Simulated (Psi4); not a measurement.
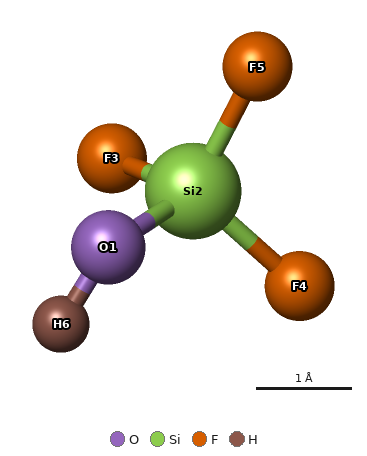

*The structure as given in the input (ball-and-stick view, seen at a tilt; atoms are numbered from 1 in the order of the input).*

## Single-point calculation of SiHOF₃

SiHOF₃, computed with r2SCAN/6-31G*, RKS (Psi4 1.11).

The geometry comes from this level: PBE0-D4/def2-TZVP.

Input (calc.py)
```python
import psi4

psi4.set_memory(1600000000)
psi4.set_num_threads(1)
psi4.set_output_file('run.log', False)

m = psi4.geometry("""
O     -0.219800     0.531700     1.122400
Si     0.217900    -0.093400    -0.288700
F     -0.639100     0.464300    -1.482900
F      0.075600    -1.658700    -0.320700
F      1.718500     0.281100    -0.527400
H     -1.111000     0.410900     1.451000
units angstrom
symmetry c1
""")

psi4.set_options(dict(basis='6-31G*', reference='rks', scf_type='df', guess='core'))

energy_value = psi4.energy('r2scan', molecule=m)
print(f'r2scan energy: {energy_value:.10f} Eh')
```

Hardware: 1 thread of Intel Xeon (Granite Rapids), 16 GiB of memory available, shared host.

Launch command:
```bash
python calc.py
```

What the program printed
```
h
    h
    h

    -----------------------------------------------------------------------

    Memory:     1.5 GiB
    Threads:    1
                ecpint, einsums, f̶o̶r̶t̶e̶, gauxc, gcp, g̶d̶m̶a̶, geometric, g̶p̶u̶_̶d̶f̶c̶c̶,
                i̶n̶t̶e̶g̶r̶a̶t̶o̶r̶x̶x̶, i̶p̶i̶, libefp, m̶d̶i̶, m̶p̶2̶d̶, m̶r̶c̶c̶, ooo,
                o̶p̶e̶n̶f̶e̶r̶m̶i̶o̶n̶p̶s̶i̶4̶, pcmsolver, p̶s̶i̶4̶f̶o̶c̶k̶c̶i̶, p̶s̶i̶x̶a̶s̶,
                p̶y̶e̶i̶n̶s̶u̶m̶s̶, r̶e̶s̶p̶, s̶i̶m̶i̶n̶t̶, s̶n̶s̶m̶p̶2̶,
                v̶2̶r̶d̶m̶_̶c̶a̶s̶s̶c̶f̶

   => Loading Basis Set <=

    Name: 6-31G*
    Role: ORBITAL
    Keyword: BASIS

         ---------------------------------------------------------
                                   SCF
                              RKS Reference
                        1 Threads,   1525 MiB Core
         ---------------------------------------------------------

  ==> Geometry <==

    Molecular point group: c1
    Full point group: C1

    Geometry (in Angstrom), charge = 0, multiplicity = 1:

       Center              X                  Y                   Z               Mass
    ------------   -----------------  -----------------  -----------------  -----------------
         O           -0.449307042258     0.640017613185     1.445491055068    15.994914619570
         SI          -0.011607042258     0.014917613185     0.034391055068    27.976926534650
         F           -0.868607042258     0.572617613185    -1.159808944932    18.998403162730
         F           -0.153907042258    -1.550382386815     0.002391055068    18.998403162730
         F            1.488992957742     0.389417613185    -0.204308944932    18.998403162730
         H           -1.340507042258     0.519217613185     1.774091055068     1.007825032230

  Running in c1 symmetry.

  Rotational constants: A =      0.13794  B =      0.13506  C =      0.13376 [cm^-1]
  Rotational constants: A =   4135.41368  B =   4048.88243  C =   4009.89047 [MHz]
  Nuclear repulsion =  271.040296606161803

  Charge       = 0
  Multiplicity = 1
  Electrons    = 50
  Nalpha       = 25
  Nbeta        = 25

  ==> Algorithm <==

  SCF Algorithm Type is DF.
  DIIS enabled.
  MOM disabled.
  Fractional occupation disabled.
  Guess Type is CORE.
  Energy threshold   = 1.00e-06
  Density threshold  = 1.00e-06
  Integral threshold = 1.00e-12

  ==> Primary Basis <==

  Basis Set: 6-31G*
    Blend: 6-31G*
    Number of shells: 34
    Number of basis functions: 81
    Number of Cartesian functions: 81
    Spherical Harmonics?: false
    Max angular momentum: 2

  ==> DFT Potential <==

   => LibXC <=

    Version 7.1.2

   => Composite Functional: R2SCAN <=

    r2SCAN Meta-GGA XC Functional  (0.1021/acs.jpclett.0c02405)

    Deriv               =              1
    GGA                 =           TRUE
    Meta                =           TRUE

    Exchange Hybrid     =          FALSE
    MP2 Hybrid          =          FALSE

   => Exchange Functionals <=

    1.0000   XC_MGGA_X_R2SCAN

   => Correlation Functionals <=

    1.0000   XC_MGGA_C_R2SCAN

   => LibXC Density Thresholds  <==

    XC_MGGA_C_R2SCAN:  1.00E-15
    XC_MGGA_X_R2SCAN:  1.00E-11

   => Molecular Quadrature <=

    Radial Scheme          =       TREUTLER
    Pruning Scheme         =           NONE
    Nuclear Scheme         =       TREUTLER

    Blocking Scheme        =         OCTREE
    BS radius alpha        =              1
    Pruning alpha          =              1
    Radial Points          =             75
    Spherical Points       =            302
    Total Points           =         130578
    Total Blocks           =           1033
    Max Points             =            256
    Max Functions          =             79
    Weights Tolerance      =       1.00E-15

   => Loading Basis Set <=

    Name: (6-31G* AUX)
    Role: JKFIT
    Keyword: DF_BASIS_SCF

  ==> Integral Setup <==

  DFHelper Memory: AOs need 0.027 GiB; user supplied 0.494 GiB.
  SCF_SUBTYPE=INCORE selected. In-core MEM_DF algorithm will be used.
  Using in-core AOs.

  ==> MemDFJK: Density-Fitted J/K Matrices <==

    J tasked:                   Yes
    K tasked:                    No
    wK tasked:                   No
    Memory [MiB]:               506
    Algorithm:                 Core
    Schwarz Cutoff:           1E-12
    Mask sparsity (%):       0.3353
    Fitting Condition:        1E-10

   => Auxiliary Basis Set <=

  Basis Set: (6-31G* AUX)
    Blend: CC-PVDZ-JKFIT
    Number of shells: 141
    Number of basis functions: 479
    Number of Cartesian functions: 479
    Spherical Harmonics?: false
    Max angular momentum: 3

  Cached 100.0% of DFT collocation blocks in 0.623 [GiB].

  Minimum eigenvalue in the overlap matrix is 5.3869989888E-03.
  Reciprocal condition number of the overlap matrix is 9.2529940625E-04.
    Using symmetric orthogonalization.

  ==> Pre-Iterations <==

  SCF Guess: Core (One-Electron) Hamiltonian.

   -------------------------------------------------------
    Irrep   Nso     Nmo     Nalpha   Nbeta   Ndocc  Nsocc
   -------------------------------------------------------
     A         81      81      25      25      25       0
   -------------------------------------------------------
    Total      81      81      25      25      25       0
   -------------------------------------------------------

  ==> Iterations <==

                           Total Energy        Delta E     RMS |[F,P]|

   @DF-RKS iter   1:  -626.85198757032231   -6.26852e+02   8.67827e-02 DIIS/ADIIS
   @DF-RKS iter   2:  -519.75594581192991    1.07096e+02   1.26570e-01 ADIIS
   @DF-RKS iter   3:  -661.06200738309383   -1.41306e+02   4.27202e-02 DIIS/ADIIS
   @DF-RKS iter   4:  -664.10364807529982   -3.04164e+00   1.97187e-02 DIIS/ADIIS
   @DF-RKS iter   5:  -664.56142277880497   -4.57775e-01   1.21893e-02 DIIS/ADIIS
   @DF-RKS iter   6:  -664.87278493440942   -3.11362e-01   1.66632e-03 DIIS/ADIIS
   @DF-RKS iter   7:  -664.87808626523997   -5.30133e-03   7.63325e-04 DIIS/ADIIS
   @DF-RKS iter   8:  -664.87924505005378   -1.15878e-03   1.21339e-04 DIIS/ADIIS
   @DF-RKS iter   9:  -664.87927751824725   -3.24682e-05   3.58134e-05 DIIS
   @DF-RKS iter  10:  -664.87928047178764   -2.95354e-06   1.35058e-05 DIIS
   @DF-RKS iter  11:  -664.87928087234673   -4.00559e-07   2.88689e-06 DIIS
   @DF-RKS iter  12:  -664.87928089154275   -1.91960e-08   1.91271e-07 DIIS
  Energy and wave function converged.

  ==> Post-Iterations <==

   Electrons on quadrature grid:
      Ntotal   =   49.9998963993 ; deviation = -1.036e-04

    Orbital Energies [Eh]
    ---------------------

    Doubly Occupied:

       1A    -65.959626     2A    -24.519638     3A    -24.519630
       4A    -24.518979     5A    -19.013854     6A     -5.317795
       7A     -3.660881     8A     -3.660406     9A     -3.659247
      10A     -1.188103    11A     -1.160759    12A     -1.159896
      13A     -1.009638    14A     -0.570557    15A     -0.509611
      16A     -0.473053    17A     -0.471502    18A     -0.426809
      19A     -0.416758    20A     -0.415651    21A     -0.397549
      22A     -0.395094    23A     -0.375711    24A     -0.355282
      25A     -0.327359

    Virtual:

      26A      0.015131    27A      0.089375    28A      0.104204
      29A      0.117260    30A      0.164012    31A      0.281897
      32A      0.303964    33A      0.314190    34A      0.321634
      35A      0.562615    36A      0.584795    37A      0.801233
      38A      0.878437    39A      0.880737    40A      0.933383
      41A      0.944827    42A      1.016887    43A      1.088689
      44A      1.164430    45A      1.166339    46A      1.191414
      47A      1.217344    48A      1.235071    49A      1.247489
      50A      1.259285    51A      1.377473    52A      1.381111
      53A      1.441518    54A      1.557704    55A      1.568218
      56A      1.690244    57A      1.715622    58A      1.734571
      59A      1.740463    60A      1.758071    61A      1.793445
      62A      1.797248    63A      1.799881    64A      1.809642
      65A      1.811492    66A      1.820455    67A      2.056858
      68A      2.119604    69A      2.180985    70A      2.197158
      71A      2.331628    72A      2.526791    73A      2.615552
      74A      2.889041    75A      2.966996    76A      3.071763
      77A      3.108623    78A      3.689827    79A      4.183502
      80A      4.193826    81A      4.509948

    Final Occupation by Irrep:
              A
    DOCC [    25 ]
    NA   [    25 ]
    NB   [    25 ]

  @DF-RKS Final Energy:  -664.87928089154275

   => Energetics <=

    Nuclear Repulsion Energy =            271.0402966061618031
    One-Electron Energy =               -1463.4698563168988130
    Two-Electron Energy =                 588.9185473008905092
    DFT Exchange-Correlation Energy =     -61.3682684816962194
    Empirical Dispersion Energy =           0.0000000000000000
    VV10 Nonlocal Energy =                  0.0000000000000000
    Total Energy =                       -664.8792808915427486

Computation Completed

Properties will be evaluated at   0.000000,   0.000000,   0.000000 [a0]

Properties computed using the SCF density matrix

 Multipole Moments:

 ------------------------------------------------------------------------------------
     Multipole            Electronic (a.u.)      Nuclear  (a.u.)        Total (a.u.)
 ------------------------------------------------------------------------------------

 L = 1.  Multiply by 2.5417464519 to convert [e a0] to [Debye]
 Dipole X            :          0.9574843           -1.6991512           -0.7416669
 Dipole Y            :         -1.0363749            1.0451710            0.0087960
 Dipole Z            :         -2.4822579            2.9554424            0.4731844
 Magnitude           :                                                    0.8798015

 ------------------------------------------------------------------------------------

	total time  =          6 seconds =       0.10 minutes
```

Standard output
```
r2scan energy: -664.8792808915 Eh
```

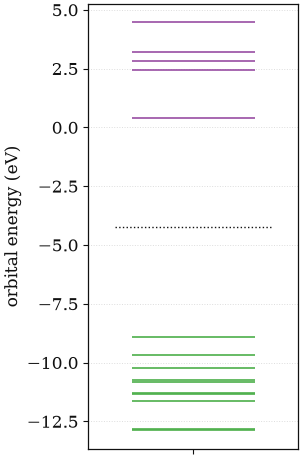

*Orbital energies near the frontier; the dotted line parts filled from empty levels, and levels within 0.02 eV of each other stand side by side.*

Highest filled −8.91 eV, lowest empty 0.41 eV, 9.32 eV apart.

Summary

```json
{"quantity": "outcome", "value": "converged"}
{"quantity": "total energy", "value": "−664.879281 hartree"}
{"quantity": "basis functions", "value": "81"}
{"quantity": "HOMO", "value": "−8.91 eV"}
{"quantity": "LUMO", "value": "0.41 eV"}
{"quantity": "dipole moment", "value": "2.24 D"}
{"quantity": "wall time", "value": "7.8 s"}
{"quantity": "peak memory", "value": "0.87 GiB"}
```
